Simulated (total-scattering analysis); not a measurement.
# Amorphous InP: neighbours and angles

600 atoms of amorphous InP at 300 K were simulated by classical molecular dynamics, Vashishta potential (Branicio, Rino, Gan and Tsuzuki, J. Phys.: Condens. Matter 21, 095002 (2009)). The density is 4.59 g/cm³. All curves are averages over 8.4 ps. How it was made: 600 atoms placed at random at 4.6 g/cm³, melted at 2500 K for 8 ps, cooled at 50 K/ps. So fast a quench leaves no time for crystals.

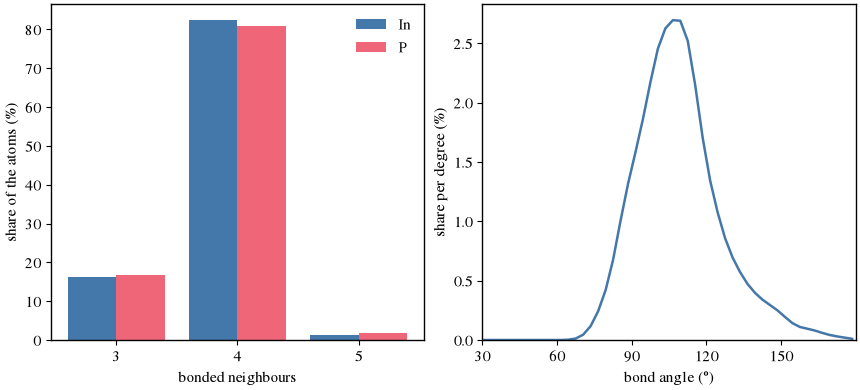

Two atoms count as bonded up to 3.08 Å for In–P, the first minimum of their pair function; no other pairs are counted. 82 % of the In atoms have four neighbours (3.85 on average). 81 % of the P atoms have four neighbours (3.85 on average). The angle between two bonds at an atom is most often about 108°, near the 109.5° of a regular tetrahedron. Of the rings in the network, those of six are the most common (76 %).

Measured cost: 93 s on 1 thread of Intel Xeon Platinum 8488C (Sapphire Rapids), shared host (LAMMPS, dynamics of 76142 steps in all, InP, 600 atoms).
